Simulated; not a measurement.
# Electron bands of SnSe₂

A single layer of SnSe₂ with a hexagonal cell, 3.2 Å from its lowest to its highest nuclei, a = 3.869 Å in the plane. The bands below were taken from a PBE calculation by the program (a plane-wave cutoff of 420 eV and 6 × 6 × 1 k-points). Dots are the computed points. Zero is the top of the valence band.

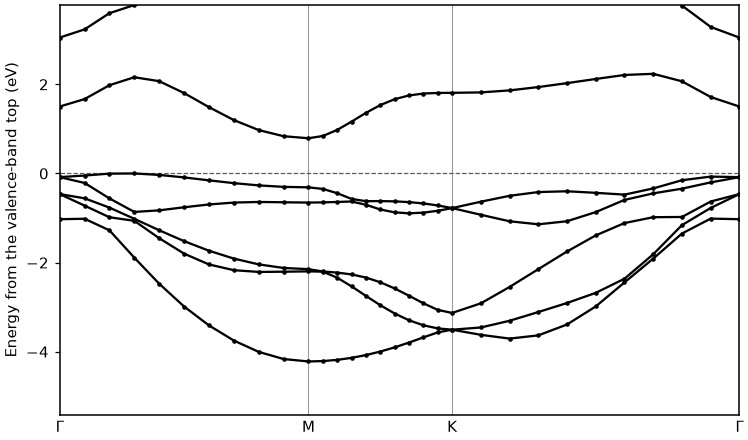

On the lines shown, the highest filled state is between Γ and M (about 30 % of the way from Γ), the lowest empty one at M. The gap between them is 0.79 eV and indirect; the smallest vertical gap is 1.10 eV, at M. The top valence bands (5 of them) reach down to −4.2 eV. Spin–orbit coupling is left out.

```
point  highest filled (eV)  lowest empty (eV)  difference (eV)
    Γ                −0.08               1.50             1.58
    M                −0.31               0.79             1.10
    K                −0.78               1.81             2.59
```

Cost of the run (SCF and bands, PBE, SnSe2, 3 atoms, k-mesh 6×6×1, cutoff 420 eV): 3.4 s of wall time on 4 threads of Arm Neoverse V1, shared host.
